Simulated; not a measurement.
# 48SiO₂–28Al₂O₃–12SrO–12ZnO (mol %) glass: distribution of bond angles

A 48SiO₂–28Al₂O₃–12SrO–12ZnO (mol %) glass at 3.18 g/cm³. 132 atoms were held at 4000 K as a melt, then quenched to 300 K at 10 K/ps, with the pair potential of Pedone and co-workers (2006). After that the atoms were relaxed with PBE in the fixed cell. At this density PBE finds a pressure of 2.8 GPa: the cell would rather grow.

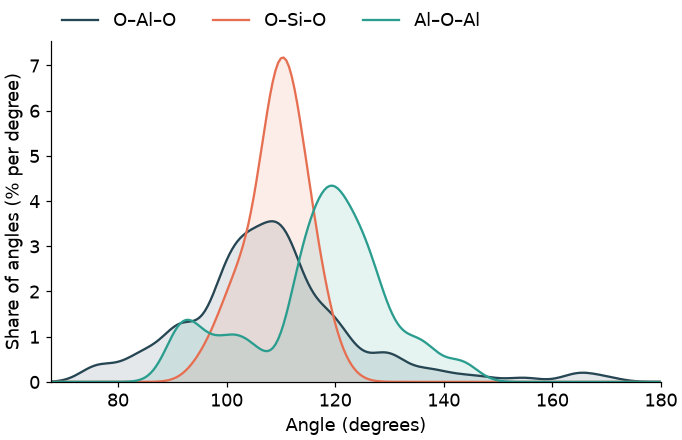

The O–Al–O angles average 108.3° with a standard deviation of 16.0°; 17 of the 22 Al atoms have four neighbours and 5 five, counted to 2.4 Å. The O–Si–O angles average 109.3° with a standard deviation of 5.3°; nearly all Si atoms have four neighbours. The Al–O–Al angles average 117.1° with a standard deviation of 12.7°. The curves are smoothed by 3°.

Values given without a source come from calculations.

Measured cost: 7.7 min on 4 threads of Arm Neoverse V2, shared host (relaxation of atoms, PBE, Sr5Al22Zn5Si19O81, 132 atoms, k-mesh 1×1×1, cutoff 420 eV).
